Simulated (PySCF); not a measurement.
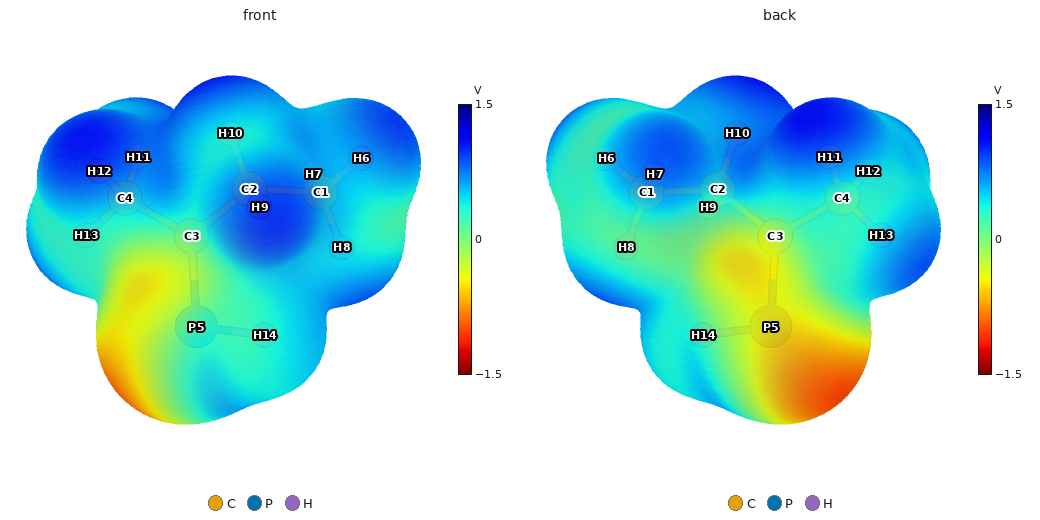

Figure 1: C4H9P (SMILES [H]/P=C(/C)CC). The electrostatic potential painted on the density surface at 0.004 e/bohr³, seen from the front and from behind; red is negative and blue positive.

Geometry: GFN2-xTB, dihedral held.

All numbers below come from PBE0/pcSseg-1, SCF density, gas phase, non-relativistic in PySCF 2.14.0.

Input file:

```
{"job": {"kind": "nmr", "xc": "PBE0", "basis": "pcSseg-1", "pop": true}, "charge": 0, "multiplicity": 1}
C     -1.221049    -1.127893    -0.335662
C     -0.806087     0.144105     0.403881
C      0.514991     0.684452    -0.071524
C      1.590003     0.779581     0.963283
P      0.832185     1.226463    -1.632112
H     -2.182248    -1.480910     0.031396
H     -0.481844    -1.911858    -0.182898
H     -1.305579    -0.944728    -1.404763
H     -1.582964     0.901688     0.256726
H     -0.745133    -0.065702     1.473833
H      1.789486    -0.201851     1.396754
H      1.271229     1.437117     1.773794
H      2.513236     1.169438     0.539053
H     -0.449729     0.997321    -2.153206
```

Run with:

```sh
OMP_NUM_THREADS=1 python probes_run.py task.json out
```

Q: Which sites attract a positive test charge, and which a negative one?

A: A positive charge is drawn to the negative regions and a negative charge to the positive ones. The most negative region (about −1.0 V) lies over P5, the most positive (about +1.1 V) over H11 and H12.

Cost: the PBE0/pcSseg-1 NMR shielding run behind this (14 atoms in its input) took 17 s (wall time) on one thread of Arm Neoverse V1, with a peak memory of 0.67 GiB. The host was shared, so the time is rough.
